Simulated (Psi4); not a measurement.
## Single-point calculation of SiH3F

SiH3F, computed with HF/CBS, RHF (Psi4 1.11).

The geometry comes from this level: GFN2-xTB.

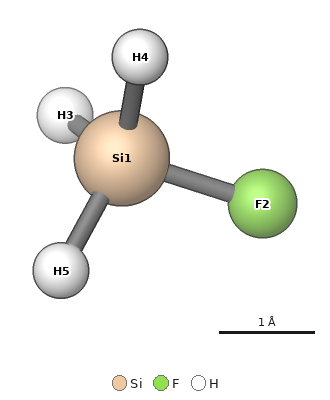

*The structure (ball-and-stick view, seen at a tilt; atoms are numbered from 1 in the order of the input).*

Input file (job.py):
```python
import psi4

psi4.set_memory('1600 MB')
psi4.set_num_threads(1)
psi4.core.set_output_file('psi4.out', False)

with open('fh3si.xyz') as f:
    atoms = ''.join(f.readlines()[2:])
geom = psi4.geometry('0 1\n' + atoms + '')

options = {'scf_type': 'df', 'freeze_core': True}
psi4.set_options(options)

e, wfn = psi4.energy("scf/jun-cc-pv[dt]z", return_wfn=True)
print(f'total energy {e:.8f} hartree = {e * 27.211386:.5f} eV')
```

File fh3si.xyz:
```
5
FH3Si
Si    -0.000700     0.001210    -0.093590
F      0.010860    -0.019140     1.511980
H      1.400270     0.011030    -0.482220
H     -0.709280     1.218920    -0.453380
H     -0.701150    -1.212020    -0.482790
```

Launched with:
```bash
python job.py
```

Output:
```
Psi4 1.11 release

   => Loading Basis Set <=

    Name: JUN-CC-PVTZ
    Role: ORBITAL
    Keyword: BASIS

         ---------------------------------------------------------
                                   SCF
                              RHF Reference
                        1 Threads,   1525 MiB Core
         ---------------------------------------------------------

  ==> Geometry <==

    Molecular point group: c1
    Full point group: C1

    Geometry (in Bohr), charge = 0, multiplicity = 1:

       Center              X                  Y                   Z               Mass
    ------------   -----------------  -----------------  -----------------  -----------------
         SI          -0.007993674797     0.014067669444    -1.109550654289    27.976926534650
         F            0.013851559213    -0.024388257209     1.924536920962    18.998403162730
         H            2.639455935186     0.032624779996    -1.843954918426     1.007825032230
         H           -1.347015812774     2.315206069676    -1.789455216968     1.007825032230
         H           -1.331652339374    -2.278604757745    -1.845032062317     1.007825032230

  Running in c1 symmetry.

  Rotational constants: A =      2.82989  B =      0.47948  C =      0.47947 [cm^-1]
  Rotational constants: A =  84837.84296  B =  14374.55021  C =  14374.10078 [MHz]
  Nuclear repulsion =   63.339569017829390

  Charge       = 0
  Multiplicity = 1
  Electrons    = 26
  Nalpha       = 13
  Nbeta        = 13

  ==> Algorithm <==

  SCF Algorithm Type is DF.
  DIIS enabled.
  MOM disabled.
  Fractional occupation disabled.
  Guess Type is SAD.
  Energy threshold   = 1.00e-06
  Density threshold  = 1.00e-06
  Integral threshold = 1.00e-12

  ==> Primary Basis <==

  Basis Set: JUN-CC-PVTZ
    Blend: JUN-CC-PVTZ
    Number of shells: 46
    Number of basis functions: 124
    Number of Cartesian functions: 139
    Spherical Harmonics?: true
    Max angular momentum: 3

   => Loading Basis Set <=

    Name: (JUN-CC-PVTZ AUX)
    Role: JKFIT
    Keyword: DF_BASIS_SCF

  ==> Integral Setup <==

  DFHelper Memory: AOs need 0.041 GiB; user supplied 1.118 GiB.
  SCF_SUBTYPE=INCORE selected. In-core MEM_DF algorithm will be used.
  Using in-core AOs.

  ==> MemDFJK: Density-Fitted J/K Matrices <==

    J tasked:                   Yes
    K tasked:                   Yes
    wK tasked:                   No
    Memory [MiB]:              1144
    Algorithm:                 Core
    Schwarz Cutoff:           1E-12
    Mask sparsity (%):       0.0000
    Fitting Condition:        1E-10

   => Auxiliary Basis Set <=

  Basis Set: (JUN-CC-PVTZ AUX)
    Blend: JUN-CC-PVTZ-JKFIT
    Number of shells: 100
    Number of basis functions: 322
    Number of Cartesian functions: 386
    Spherical Harmonics?: true
    Max angular momentum: 4

  Minimum eigenvalue in the overlap matrix is 7.1946957328E-04.
  Reciprocal condition number of the overlap matrix is 1.1081059552E-04.
    Using symmetric orthogonalization.

  ==> Pre-Iterations <==

  SCF Guess: Superposition of Atomic Densities via on-the-fly atomic UHF (no occupation information).

   -------------------------
    Irrep   Nso     Nmo
   -------------------------
     A        124     124
   -------------------------
    Total     124     124
   -------------------------

  ==> Iterations <==

                           Total Energy        Delta E     RMS |[F,P]|

   @DF-RHF iter SAD:  -389.55626601547618   -3.89556e+02   0.00000e+00
   @DF-RHF iter   1:  -390.17684822890482   -6.20582e-01   2.69662e-03 DIIS/ADIIS
   @DF-RHF iter   2:  -390.21158316187064   -3.47349e-02   1.79527e-03 DIIS/ADIIS
   @DF-RHF iter   3:  -390.22469869179599   -1.31155e-02   1.92859e-04 DIIS/ADIIS
   @DF-RHF iter   4:  -390.22533140911713   -6.32717e-04   3.71108e-05 DIIS
   @DF-RHF iter   5:  -390.22536060217317   -2.91931e-05   7.53058e-06 DIIS
   @DF-RHF iter   6:  -390.22536169904839   -1.09688e-06   1.28046e-06 DIIS
   @DF-RHF iter   7:  -390.22536172410395   -2.50556e-08   2.32757e-07 DIIS
  Energy and wave function converged.

  ==> Post-Iterations <==

    Orbital Energies [Eh]
    ---------------------

    Doubly Occupied:

       1A    -68.814550     2A    -26.277181     3A     -6.160363
       4A     -4.267352     5A     -4.266258     6A     -4.266258
       7A     -1.577598     8A     -0.774808     9A     -0.661164
      10A     -0.661143    11A     -0.636350    12A     -0.497451
      13A     -0.497430

    Virtual:

      14A      0.045513    15A      0.060062    16A      0.060063
      17A      0.067892    18A      0.127721    19A      0.132352
      20A      0.132364    21A      0.166925    22A      0.166931
      23A      0.175036    24A      0.262924    25A      0.282498
      26A      0.282554    27A      0.283214    28A      0.288984
      29A      0.288988    30A      0.383999    31A      0.384019
      32A      0.408783    33A      0.467939    34A      0.468000
      35A      0.471124    36A      0.512936    37A      0.513068
      38A      0.541997    39A      0.595723    40A      0.781698
      41A      0.781745    42A      0.798366    43A      0.827359
      44A      0.916389    45A      0.916638    46A      1.040187
      47A      1.040212    48A      1.059348    49A      1.096145
      50A      1.096521    51A      1.130909    52A      1.171648
      53A      1.171664    54A      1.285514    55A      1.285518
      56A      1.306851    57A      1.306932    58A      1.311066
      59A      1.466533    60A      1.466665    61A      1.504151
      62A      1.574741    63A      1.625089    64A      1.636623
      65A      1.636768    66A      1.662628    67A      1.743881
      68A      1.743993    69A      1.805842    70A      1.905859
      71A      1.906070    72A      2.486339    73A      2.668533
      74A      2.668623    75A      2.922609    76A      2.922613
      77A      2.928347    78A      2.993617    79A      2.993778
      80A      3.125021    81A      3.277446    82A      3.277786
      83A      3.323106    84A      3.424041    85A      3.549810
      86A      3.549907    87A      3.685116    88A      3.706973
      89A      3.707301    90A      3.872723    91A      3.872952
      92A      3.928275    93A      3.989099    94A      3.989282
      95A      4.005214    96A      4.177827    97A      4.218966
      98A      4.219006    99A      4.310212   100A      4.348130
     101A      4.432662   102A      4.433077   103A      4.538343
     104A      4.538487   105A      4.701018   106A      5.015628
     107A      5.015980   108A      5.391895   109A      5.391946
     110A      5.831688   111A      6.390714   112A      7.412924
     113A      7.429674   114A      7.461525   115A      7.461537
     116A      7.586717   117A      7.586777   118A      7.692094
     119A      9.366991   120A      9.367035   121A      9.446134
     122A      9.446198   123A      9.589061   124A     13.179252

    Final Occupation by Irrep:
              A
    DOCC [    13 ]
    NA   [    13 ]
    NB   [    13 ]

  @DF-RHF Final Energy:  -390.22536172410395

   => Energetics <=

    Nuclear Repulsion Energy =             63.3395690178293904
    One-Electron Energy =                -668.4140396141524434
    Two-Electron Energy =                 214.8491088722191193
    Total Energy =                       -390.2253617241039478

Computation Completed

Properties will be evaluated at   0.000000,   0.000000,   0.000000 [a0]

Properties computed using the SCF density matrix

 Multipole Moments:

 ------------------------------------------------------------------------------------
     Multipole            Electronic (a.u.)      Nuclear  (a.u.)        Total (a.u.)
 ------------------------------------------------------------------------------------

 L = 1.  Multiply by 2.5417464519 to convert [e a0] to [Debye]
 Dipole X            :          0.0212548           -0.0264596           -0.0052048
 Dipole Y            :         -0.0376007            0.0466791            0.0090785
 Dipole Z            :          2.9886238           -3.6913191           -0.7026952
 Magnitude           :                                                    0.7027732

 ------------------------------------------------------------------------------------

	total time  =          2 seconds =       0.03 minutes

    Psi4 run time: 0:00:01.22

    -----------------------------------------------------------------------
                               Psi4 1.11 release

    h
    h
    h

    -----------------------------------------------------------------------

    Memory:     1.5 GiB
    Threads:    1
                ecpint, einsums, f̶o̶r̶t̶e̶, gauxc, gcp, g̶d̶m̶a̶, geometric, g̶p̶u̶_̶d̶f̶c̶c̶,
                i̶n̶t̶e̶g̶r̶a̶t̶o̶r̶x̶x̶, i̶p̶i̶, libefp, m̶d̶i̶, m̶p̶2̶d̶, m̶r̶c̶c̶, ooo,
                o̶p̶e̶n̶f̶e̶r̶m̶i̶o̶n̶p̶s̶i̶4̶, pcmsolver, p̶s̶i̶4̶f̶o̶c̶k̶c̶i̶, p̶s̶i̶x̶a̶s̶,
                p̶y̶e̶i̶n̶s̶u̶m̶s̶, r̶e̶s̶p̶, s̶i̶m̶i̶n̶t̶, s̶n̶s̶m̶p̶2̶,
                v̶2̶r̶d̶m̶_̶c̶a̶s̶s̶c̶f̶

   => Loading Basis Set <=

    Name: JUN-CC-PVDZ
    Role: ORBITAL
    Keyword: BASIS

         ---------------------------------------------------------
                                   SCF
                              RHF Reference
                        1 Threads,   1525 MiB Core
         ---------------------------------------------------------

  ==> Geometry <==

    Molecular point group: c1
    Full point group: C1

    Geometry (in Bohr), charge = 0, multiplicity = 1:

       Center              X                  Y                   Z               Mass
    ------------   -----------------  -----------------  -----------------  -----------------
         SI          -0.007993674797     0.014067669444    -1.109550654289    27.976926534650
         F            0.013851559213    -0.024388257209     1.924536920962    18.998403162730
         H            2.639455935186     0.032624779996    -1.843954918426     1.007825032230
         H           -1.347015812774     2.315206069676    -1.789455216968     1.007825032230
         H           -1.331652339374    -2.278604757745    -1.845032062317     1.007825032230

  Running in c1 symmetry.

  Rotational constants: A =      2.82989  B =      0.47948  C =      0.47947 [cm^-1]
  Rotational constants: A =  84837.84296  B =  14374.55021  C =  14374.10078 [MHz]
  Nuclear repulsion =   63.339569017829390

  Charge       = 0
  Multiplicity = 1
  Electrons    = 26
  Nalpha       = 13
  Nbeta        = 13

  ==> Algorithm <==

  SCF Algorithm Type is DF.
  DIIS enabled.
  MOM disabled.
  Fractional occupation disabled.
  Guess Type is SAD.
  Energy threshold   = 1.00e-06
  Density threshold  = 1.00e-06
  Integral threshold = 1.00e-12

  ==> Primary Basis <==

  Basis Set: JUN-CC-PVDZ
    Blend: JUN-CC-PVDZ
    Number of shells: 27
    Number of basis functions: 55
    Number of Cartesian functions: 57
    Spherical Harmonics?: true
    Max angular momentum: 2

   => Loading Basis Set <=

    Name: (JUN-CC-PVDZ AUX)
    Role: JKFIT
    Keyword: DF_BASIS_SCF

  ==> Integral Setup <==

  DFHelper Memory: AOs need 0.007 GiB; user supplied 1.118 GiB.
  SCF_SUBTYPE=INCORE selected. In-core MEM_DF algorithm will be used.
  Using in-core AOs.

  ==> MemDFJK: Density-Fitted J/K Matrices <==

    J tasked:                   Yes
    K tasked:                   Yes
    wK tasked:                   No
    Memory [MiB]:              1144
    Algorithm:                 Core
    Schwarz Cutoff:           1E-12
    Mask sparsity (%):       0.0000
    Fitting Condition:        1E-10

   => Auxiliary Basis Set <=

  Basis Set: (JUN-CC-PVDZ AUX)
    Blend: JUN-CC-PVDZ-JKFIT
    Number of shells: 93
    Number of basis functions: 269
    Number of Cartesian functions: 306
    Spherical Harmonics?: true
    Max angular momentum: 3

  Minimum eigenvalue in the overlap matrix is 2.9090343382E-03.
  Reciprocal condition number of the overlap matrix is 5.6196647184E-04.
    Using symmetric orthogonalization.

  ==> Pre-Iterations <==

  SCF Guess: Superposition of Atomic Densities via on-the-fly atomic UHF (no occupation information).

   -------------------------
    Irrep   Nso     Nmo
   -------------------------
     A         55      55
   -------------------------
    Total      55      55
   -------------------------

  ==> Iterations <==

                           Total Energy        Delta E     RMS |[F,P]|

   @DF-RHF iter SAD:  -389.51341555411119   -3.89513e+02   0.00000e+00
   @DF-RHF iter   1:  -390.11954684256267   -6.06131e-01   5.74232e-03 DIIS/ADIIS
   @DF-RHF iter   2:  -390.15110354229262   -3.15567e-02   3.77701e-03 DIIS/ADIIS
   @DF-RHF iter   3:  -390.16466627885768   -1.35627e-02   3.77571e-04 DIIS/ADIIS
   @DF-RHF iter   4:  -390.16515834128114   -4.92062e-04   4.40402e-05 DIIS
   @DF-RHF iter   5:  -390.16516780551018   -9.46423e-06   8.02218e-06 DIIS
   @DF-RHF iter   6:  -390.16516809814237   -2.92632e-07   1.13457e-06 DIIS
   @DF-RHF iter   7:  -390.16516810344177   -5.29940e-09   1.82413e-07 DIIS
  Energy and wave function converged.

  ==> Post-Iterations <==

    Orbital Energies [Eh]
    ---------------------

    Doubly Occupied:

       1A    -68.832553     2A    -26.285546     3A     -6.178793
       4A     -4.286615     5A     -4.284120     6A     -4.284120
       7A     -1.584729     8A     -0.778972     9A     -0.662423
      10A     -0.662400    11A     -0.634926    12A     -0.498269
      13A     -0.498247

    Virtual:

      14A      0.048994    15A      0.065589    16A      0.065590
      17A      0.073112    18A      0.161446    19A      0.194753
      20A      0.194771    21A      0.237851    22A      0.285897
      23A      0.285906    24A      0.317466    25A      0.451141
      26A      0.471846    27A      0.471850    28A      0.584489
      29A      0.584543    30A      0.587763    31A      0.624325
      32A      0.624360    33A      0.726152    34A      0.756905
      35A      1.130094    36A      1.131993    37A      1.132045
      38A      1.457686    39A      1.587734    40A      1.587936
      41A      1.687910    42A      1.790208    43A      1.790414
      44A      1.889416    45A      1.942782    46A      1.943078
      47A      2.158009    48A      2.282817    49A      2.283083
      50A      2.709953    51A      3.998375    52A      3.998390
      53A      4.068672    54A      4.068775    55A      4.312206

    Final Occupation by Irrep:
              A
    DOCC [    13 ]
    NA   [    13 ]
    NB   [    13 ]

  @DF-RHF Final Energy:  -390.16516810344177

   => Energetics <=

    Nuclear Repulsion Energy =             63.3395690178293904
    One-Electron Energy =                -668.0660533039120992
    Two-Electron Energy =                 214.5613161826409794
    Total Energy =                       -390.1651681034417152

Computation Completed

Properties will be evaluated at   0.000000,   0.000000,   0.000000 [a0]

Properties computed using the SCF density matrix

 Multipole Moments:

 ------------------------------------------------------------------------------------
     Multipole            Electronic (a.u.)      Nuclear  (a.u.)        Total (a.u.)
 ------------------------------------------------------------------------------------

 L = 1.  Multiply by 2.5417464519 to convert [e a0] to [Debye]
 Dipole X            :          0.0204890           -0.0264596           -0.0059707
 Dipole Y            :         -0.0362576            0.0466791            0.0104215
 Dipole Z            :          2.8828906           -3.6913191           -0.8084284
 Magnitude           :                                                    0.8085177

 ------------------------------------------------------------------------------------

	total time  =          0 seconds =       0.00 minutes

    Psi4 run time: 0:00:00.51

  //>>>>>>>>>>>>>>>>>>>>>>>>>>>>>>>>>>>//
  //            CBS Results            //
  //<<<<<<<<<<<<<<<<<<<<<<<<<<<<<<<<<<<//

   ==> Components <==

  ---------------------------------------------------------------------------------------------------------
                          Method / Basis                      Rqd      Energy [Eh]   Variable
  ---------------------------------------------------------------------------------------------------------
                             scf / jun-cc-pvdz                 *     -390.16516810   SCF TOTAL ENERGY
                             scf / jun-cc-pvtz                 *     -390.22536172   SCF TOTAL ENERGY
  ---------------------------------------------------------------------------------------------------------

   ==> Stages <==

  ---------------------------------------------------------------------------------------------------------
      Stage               Method / Basis                       Wt      Energy [Eh]   Scheme
  ---------------------------------------------------------------------------------------------------------
        scf                  scf / jun-cc-pv[dt]z               1    -390.24002923   scf_xtpl_helgaker_2
  ---------------------------------------------------------------------------------------------------------

   ==> CBS <==

  ---------------------------------------------------------------------------------------------------------
      Stage               Method / Basis                               Energy [Eh]   Scheme
  ---------------------------------------------------------------------------------------------------------
        scf                  scf / jun-cc-pv[dt]z                    -390.24002923   scf_xtpl_helgaker_2
      total                  CBS                                     -390.24002923
  ---------------------------------------------------------------------------------------------------------
```

Standard output:
```
total energy -390.24002923 hartree = -10618.97207 eV
```

Summary:

| quantity | value |
| --- | --- |
| outcome | converged |
| total energy | −390.240029 hartree |
| hardware | 1 thread of Intel Xeon (Sapphire Rapids), 16 GiB of memory available, shared host |
| wall time | 4.8 s |
| peak memory | 0.32 GiB |

Remarks:

Settings noted for this run: freeze_core set to true (from true).
